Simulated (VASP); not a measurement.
# N on Ru(0001): which site?

Aim: adsorption energies of N on the high-symmetry sites of Ru(0001), at a coverage of 1/4.

Method: RPBE; plane waves and PAW (Ru), in the first sound run; inputs show where later runs differ, in VASP 6.6.1.

## 1. The starting structure

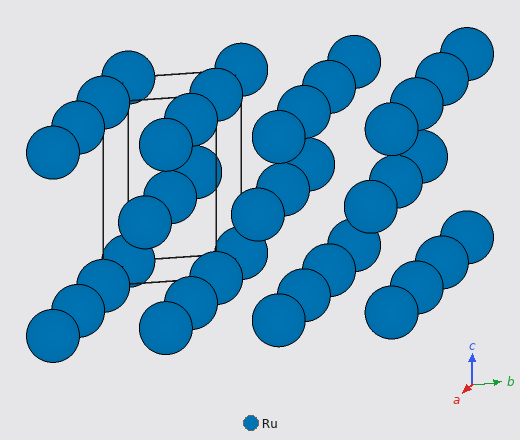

The cell as given, slightly off an axis (ruthenium blue). 3×3×1 cells are drawn. Some periodic images of atoms are drawn too.

## 2. The bulk reference, job relaxation, k-mesh 16×16×9

The bulk crystal is relaxed first, so that the slabs are cut at this functional's lattice.

File INCAR:

```
SYSTEM = Ru
PREC = Accurate
ENCUT = 570
EDIFF = 1E-06
NELM = 120
ISMEAR = 1
SIGMA = 0.15
LREAL = .FALSE.
ALGO = Normal
GGA = RP
NBANDS = 14
LASPH = .TRUE.
LORBIT = 11
LWAVE = .FALSE.
LCHARG = .FALSE.
KPAR = 4
IBRION = 2
NSW = 30
ISIF = 3
EDIFFG = -0.01
POTIM = 0.4
```

File POSCAR:

```
Ru
1.0
    2.7000000000      0.0000000000      0.0000000000
   -1.3500000000      2.3382685902      0.0000000000
    0.0000000000      0.0000000000      4.2768000000
Ru
2
Direct
    0.0000000000      0.0000000000      0.0000000000
    0.3333333333      0.6666666667      0.5000000000
```

File KPOINTS:

```
Automatic mesh
0
Gamma
16 16 9
0 0 0
```

PAW data sets: Ru (PBE family, release 64).

Started as:

```sh
$ mpirun -np 4 vasp_std
```

Output:

```text
[banner, memory and clock lines left out]
running    4 mpi-ranks, on    1 nodes
 distrk:  each k-point on    1 cores,    4 groups
 distr:  one band on    1 cores,    1 groups

 POSCAR found type information on POSCAR Ru
 POSCAR found :  1 types and       2 ions
|                                                                             |
|               ----> ADVICE to this user running VASP <----                  |
|                                                                             |
|     You enforced a specific xc type in the INCAR file but a different       |
|     [... a line on the potential file left out ...]
|     I HOPE YOU KNOW WHAT YOU ARE DOING!                                     |
|                                                                             |

 LDA part: xc-table for (Slater+PW92), standard interpolation
 POSCAR, INCAR and KPOINTS ok, starting setup
 FFT: planning ... GRIDC
 FFT: planning ... GRID_SOFT
 FFT: planning ... GRID
 WAVECAR not read
 entering main loop
       N       E                     dE             d eps       ncg     rms          rms(c)
DAV:   1     0.789863486183E+02    0.78986E+02   -0.78963E+03  4296   0.115E+03
DAV:   2    -0.168782396581E+02   -0.95865E+02   -0.85863E+02  4284   0.232E+02
DAV:   3    -0.184373346954E+02   -0.15591E+01   -0.15476E+01  5340   0.345E+01
DAV:   4    -0.184486176642E+02   -0.11283E-01   -0.11282E-01  4902   0.278E+00
DAV:   5    -0.184488394356E+02   -0.22177E-03   -0.22177E-03  5328   0.382E-01    0.170E+01
DAV:   6    -0.173791750340E+02    0.10697E+01   -0.15855E+00  4806   0.125E+01    0.553E+00
DAV:   7    -0.172078605677E+02    0.17131E+00   -0.34367E-01  5346   0.564E+00    0.644E-01
DAV:   8    -0.171984641275E+02    0.93964E-02   -0.50446E-03  4506   0.620E-01    0.446E-01
DAV:   9    -0.171921932010E+02    0.62709E-02   -0.24520E-03  4734   0.406E-01    0.484E-02
DAV:  10    -0.171922071463E+02   -0.13945E-04   -0.60530E-05  5448   0.729E-02    0.125E-02
DAV:  11    -0.171921958207E+02    0.11326E-04   -0.26718E-06  4558   0.172E-02    0.105E-03
DAV:  12    -0.171921945155E+02    0.13051E-05   -0.17875E-07  2496   0.395E-03    0.662E-04
DAV:  13    -0.171921938866E+02    0.62899E-06   -0.12029E-08  2262   0.922E-04
   1 F= -.17192194E+02 E0= -.17192766E+02  d E =-.171922E+02
 curvature:   0.00 expect dE= 0.000E+00 dE for cont linesearch  0.000E+00
 trial: gam= 0.00000 g(F)=  0.438E-50 g(S)=  0.112E+00 ort = 0.000E+00 (trialstep = 0.100E+01)
 search vector abs. value=  0.112E+00
 bond charge predicted
       N       E                     dE             d eps       ncg     rms          rms(c)
DAV:   1    -0.176724569889E+02   -0.48026E+00   -0.12557E+01  4296   0.353E+01    0.557E+00
DAV:   2    -0.171787344836E+02    0.49372E+00   -0.85943E-01  4308   0.938E+00    0.176E+00
DAV:   3    -0.171432596687E+02    0.35475E-01   -0.74968E-02  5262   0.258E+00    0.470E-01
DAV:   4    -0.171423148162E+02    0.94485E-03   -0.44065E-03  4602   0.581E-01    0.166E-01
DAV:   5    -0.171424690664E+02   -0.15425E-03   -0.22501E-04  5432   0.106E-01    0.641E-02
DAV:   6    -0.171425301256E+02   -0.61059E-04   -0.19947E-05  4764   0.397E-02    0.113E-02
DAV:   7    -0.171425312766E+02   -0.11510E-05   -0.14084E-06  3764   0.105E-02    0.458E-03
DAV:   8    -0.171425314658E+02   -0.18915E-06   -0.17475E-07  2298   0.436E-03
   2 F= -.17142531E+02 E0= -.17143276E+02  d E =0.496624E-01
[...]
3 F= -.17210206E+02 E0= -.17210850E+02  d E =-.180124E-01
[...]
4 F= -.17210210E+02 E0= -.17210853E+02  d E =-.180166E-01
[...]
5 F= -.17210565E+02 E0= -.17211225E+02  d E =-.354059E-03
 trial-energy change:   -0.000354  1 .order   -0.000347   -0.001038    0.000343
 step:   0.6550(harm=  0.6504)  dis= 0.00000  next Energy=   -17.210606 (dE=-0.396E-03)
 bond charge predicted
       N       E                     dE             d eps       ncg     rms          rms(c)
DAV:   1    -0.172106705391E+02   -0.10574E-03   -0.42422E-03  4440   0.473E-01    0.421E-02
DAV:   2    -0.172106208505E+02    0.49689E-04   -0.38250E-05  4980   0.586E-02    0.192E-02
DAV:   3    -0.172106066162E+02    0.14234E-04   -0.16998E-05  4764   0.334E-02    0.258E-03
DAV:   4    -0.172106063637E+02    0.25247E-06   -0.52411E-07  2346   0.818E-03
   6 F= -.17210606E+02 E0= -.17211265E+02  d E =-.395888E-03
 curvature:  -0.33 expect dE=-0.232E-05 dE for cont linesearch -0.316E-07
 trial: gam= 0.01709 g(F)=  0.119E-48 g(S)=  0.711E-05 ort =-0.108E-04 (trialstep = 0.823E+00)
 search vector abs. value=  0.709E-05
 reached required accuracy - stopping structural energy minimisation
```

The job ended after 50 s (4 MPI ranks of AMD EPYC 7R43, shared host; peak memory 0.69 GiB).

Lines that name or quote the potential files are left out of all logs, and their timing lines are given in words.

OUTCAR, selected parts (step 2):

```text
ion  position               nearest neighbor table
   1  0.000  0.000  0.000-   2 2.65   2 2.65   2 2.65   2 2.65   2 2.65   2 2.65
   2  0.333  0.667  0.500-   1 2.65   1 2.65   1 2.65   1 2.65   1 2.65   1 2.65

  LATTYP: Found a hexagonal cell.
 ALAT       =     2.7000000000
 C/A-ratio  =     1.5840000000

 Subroutine GETGRP returns: Found 24 space group operations
 (whereof 12 operations were pure point group operations)

The static configuration has the point symmetry D_3h.
 The point group associated with its full space group is D_6h.

 Found    150 irreducible k-points:

   k-points           NKPTS =    150   k-points in BZ     NKDIM =    150   number of bands    NBANDS=     14

   dimension x,y,z NGX =    24 NGY =   24 NGZ =   36
   dimension x,y,z NGXF=    48 NGYF=   48 NGZF=   72

   ENCUT  =  570.0 eV  41.89 Ry    6.47 a.u.   5.26  5.26  8.33*2*pi/ulx,y,z

   NELECT =      16.0000    total number of electrons

 k-points in reciprocal lattice and weights: Automatic mesh
   0.00000000  0.00000000  0.00000000       0.000
   0.06250000 -0.00000000  0.00000000       0.003
   0.12500000 -0.00000000  0.00000000       0.003
   0.18750000 -0.00000000  0.00000000       0.003
   0.25000000 -0.00000000  0.00000000       0.003
   0.31250000  0.00000000  0.00000000       0.003
   0.37500000 -0.00000000  0.00000000       0.003
   0.43750000  0.00000000  0.00000000       0.003
   0.50000000 -0.00000000  0.00000000       0.001
[...]
0.37500000  0.25000000  0.44444444       0.005
   0.31250000  0.31250000  0.44444444       0.005

 average (electrostatic) potential at core
       1 -56.4053       2 -56.4053

 E-fermi :  12.2734

 k-point     1 :       0.0000    0.0000    0.0000
  band No.  band energies     occupation
    ...
      5       9.9706      2.00000
      6      10.4115      2.00000
      7      10.4115      2.00000
      8      10.8668      2.00000
      9      10.8668      2.00000
     10      13.3927     -0.00000
     11      13.3927     -0.00000
     12      13.6206     -0.00000
     13      22.4450      0.00000
     14      27.1936      0.00000

 k-point     2 :       0.0625   -0.0000    0.0000
  band No.  band energies     occupation
    ...
      6      10.3534      2.00000
      7      10.5152      2.00000
      8      10.7322      2.00000
      9      10.7808      2.00000
     10      12.2990      0.71592
     11      13.4469     -0.00000
     12      14.9048     -0.00000
     13      22.4237      0.00000
     14      27.4306      0.00000

 k-point     3 :       0.1250   -0.0000    0.0000
  band No.  band energies     occupation
    ...
      6      10.2274      2.00000
      7      10.5569      2.00000
      8      10.5714      2.00000
      9      10.8187      2.00000
     10      11.4836      2.00000
     11      13.5799     -0.00000
     12      16.4009      0.00000
     13      22.3564      0.00000
     14      27.9708      0.00000

  Total        0.0106398      0.0106398      0.0119112      0.0000000     -0.0000000      0.0000000
  in kB        0.6154302      0.6154302      0.6889697      0.0000000     -0.0000000      0.0000000
  external PRESSURE =       0.6399434 kB  Pullay stress =       0.0000000 kB

  energy-cutoff  :      570.00
  volume of cell :       27.70
      direct lattice vectors                 reciprocal lattice vectors
     2.729369479 -0.000000000 -0.000000000     0.366384987  0.211532471 -0.000000000
    -1.364684740  2.363703305  0.000000000    -0.000000000  0.423064941 -0.000000000
     0.000000000  0.000000000  4.293500394     0.000000000 -0.000000000  0.232910192

 POSITION                                       TOTAL-FORCE (eV/Angst)
 -----------------------------------------------------------------------------------
      0.00000      0.00000      0.00000        -0.000000     -0.000000     -0.000000
     -0.00000      1.57580      2.14675         0.000000      0.000000      0.000000
 -----------------------------------------------------------------------------------
    total drift:                                0.000000     -0.000000     -0.000000

  FREE ENERGIE OF THE ION-ELECTRON SYSTEM (eV)
  ---------------------------------------------------
  free  energy   TOTEN  =       -17.2106063637 eV

  energy  without entropy=      -17.2125820476  energy(sigma->0) =      -17.21126493

 reached required accuracy - stopping structural energy minimisation

 total charge
# of ion       s       p       d       tot
------------------------------------------
    1        0.627   0.793   6.562   7.982
    2        0.627   0.793   6.562   7.982
--------------------------------------------------
tot          1.253   1.586  13.125  15.964

[... 3 further parts left out ...]
```

CONTCAR:

```
Ru
   1.00000000000000
     2.7293694790289997   -0.0000000000000000   -0.0000000000000000
    -1.3646847395144999    2.3637033051344400    0.0000000000000000
     0.0000000000000000    0.0000000000000000    4.2935003938553322
  Ru
     2
Direct
     0.0000000000000000    0.0000000000000000    0.0000000000000000
     0.3333333332999970    0.6666666667000030    0.5000000000000000
```

The PAW data sets were made with PBE, which is usual practice but a small mismatch for other functionals. The run keeps the 24 symmetry operations of its start, so it cannot find a distortion of lower symmetry.

Step by step:

| step | energy less that of the first step (eV) | largest force (eV/Å) | pressure (GPa) | volume (Å³) |
| --- | --- | --- | --- | --- |
| 1 | 0.0000 | 0.0000 | 8.14 | 27.00 |
| 2 | 0.0497 | 0.0000 | -13.79 | 29.20 |
| 3 | -0.0180 | 0.0000 | -0.25 | 27.72 |
| 4 | -0.0180 | 0.0000 | -0.08 | 27.71 |
| 5 | -0.0184 | 0.0000 | 0.11 | 27.70 |
| 6 | -0.0184 | 0.0000 | 0.06 | 27.70 |

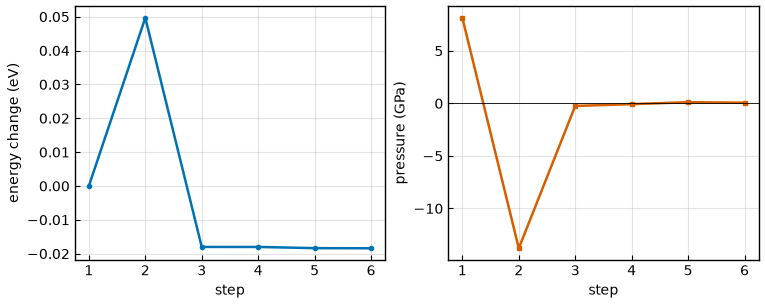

Energy and pressure along the relaxation.

| conventional cell, symmetrised | before | after | change |
| --- | --- | --- | --- |
| a (Å) | 2.700 | 2.729 | +1.1 % |
| b (Å) | 2.700 | 2.729 | +1.1 % |
| c (Å) | 4.277 | 4.294 | +0.4 % |
| volume (Å³/atom) | 13.50 | 13.85 | +2.6 % |

Final coordinates:

```xyz
2
Lattice="2.7294 0.0000 0.0000 -1.3647 2.3637 0.0000 0.0000 0.0000 4.2935" Properties=species:S:1:pos:R:3 pbc="T T T"
Ru    0.0000    0.0000    0.0000
Ru    0.0000    1.5758    2.1468
```

Numbers from this step:

```yaml
electronic_steps: 41
electrons: 16
free_energy_toten: -17.21 eV
energy_at_zero_smearing: -17.21 eV
fermi_energy: 12.27 eV
metallic: yes
```

The run ended after 6 ionic steps, 0.018 eV below its first step, once forces and stress met EDIFFG = -0.01.

Energy at zero smearing: -17.21126 eV.

## 3. The bulk reference, job self-consistent run, k-mesh 19×19×11

File INCAR:

```
SYSTEM = Ru
PREC = Normal
ENCUT = 440
EDIFF = 1E-06
NELM = 120
ISMEAR = 1
SIGMA = 0.15
LREAL = .FALSE.
ALGO = Fast
GGA = RP
NBANDS = 14
LASPH = .TRUE.
LORBIT = 11
LWAVE = .FALSE.
LCHARG = .FALSE.
KPAR = 4
```

File POSCAR:

```
Ru
1.0
    2.7293694790      0.0000000000      0.0000000000
   -1.3646847395      2.3637033051      0.0000000000
    0.0000000000      0.0000000000      4.2935003939
Ru
2
Direct
    0.0000000000      0.0000000000      0.0000000000
    0.3333333333      0.6666666667      0.5000000000
```

File KPOINTS:

```
Automatic mesh
0
Gamma
19 19 11
0 0 0
```

Started as:

```sh
$ mpirun -np 4 vasp_std
```

Output:

```text
[banner, memory and clock lines left out]
running    4 mpi-ranks, on    1 nodes
[...]
[... a notice as in an earlier step ...]

 LDA part: xc-table for (Slater+PW92), standard interpolation
 POSCAR, INCAR and KPOINTS ok, starting setup
[...]
entering main loop
       N       E                     dE             d eps       ncg     rms          rms(c)
DAV:   1     0.614256436050E+02    0.61426E+02   -0.67126E+03  7352   0.917E+02
DAV:   2    -0.173299983186E+02   -0.78756E+02   -0.70365E+02  6948   0.203E+02
DAV:   3    -0.184714661435E+02   -0.11415E+01   -0.11359E+01  8718   0.287E+01
DAV:   4    -0.184798179554E+02   -0.83518E-02   -0.83512E-02  7692   0.234E+00
[...]
RMM:  12    -0.172099718913E+02    0.55400E-05   -0.17612E-05  7552   0.344E-02    0.103E-03
RMM:  13    -0.172099734715E+02   -0.15802E-05   -0.45115E-06  5585   0.136E-02    0.177E-03
RMM:  14    -0.172099734509E+02    0.20595E-07   -0.47571E-07  4134   0.498E-03
   1 F= -.17209973E+02 E0= -.17210118E+02  d E =0.433391E-03
```

Run time: 8.8 s. Hardware: 4 MPI ranks; peak memory 0.51 GiB.

From OUTCAR (step 3):

```text
  Total       -0.0113994     -0.0113994      0.0587300      0.0000000     -0.0000000      0.0000000
  in kB       -0.6593660     -0.6593660      3.3970634      0.0000000     -0.0000000      0.0000000
  external PRESSURE =       0.6927771 kB  Pullay stress =       0.0000000 kB

 POSITION                                       TOTAL-FORCE (eV/Angst)
 -----------------------------------------------------------------------------------
      0.00000      0.00000      0.00000        -0.000000     -0.000000      0.000000
     -0.00000      1.57580      2.14675         0.000000      0.000000      0.000000
 -----------------------------------------------------------------------------------
    total drift:                                0.000000     -0.000000     -0.000000

  FREE ENERGIE OF THE ION-ELECTRON SYSTEM (eV)
  ---------------------------------------------------
  free  energy   TOTEN  =       -17.2099734509 eV

  energy  without entropy=      -17.2104068420  energy(sigma->0) =      -17.21011791

[... 3 further parts left out ...]
[key lines of the parts left out:]
E-fermi :  12.2597
```

Numbers from this step:

```
electronic steps : 14
Fermi energy     : 12.26 eV
```

Energy at zero smearing: -17.21012 eV.

The run ends at a pressure of 0.07 GPa.

(Part 1 of 6 ends here.)

[Lines on the potential files, build, host, timing and source positions are cut from VASP's logs without a mark.]

[Logs are printed without paths, hosts, clocks, repeated set-up lines and the standing remarks that a program may print on its own settings, such as how far it seeks lower states.]

[Hosts, paths, dates, database ids (printed as entryN), source tags and the programs' standing remarks are cut or masked in the printed files.]

[Runs that stopped without an error message from VASP are left out.]

[In band tables of VASP the shares of atoms and orbitals are scaled to a sum of 1 inside the atoms' spheres.]
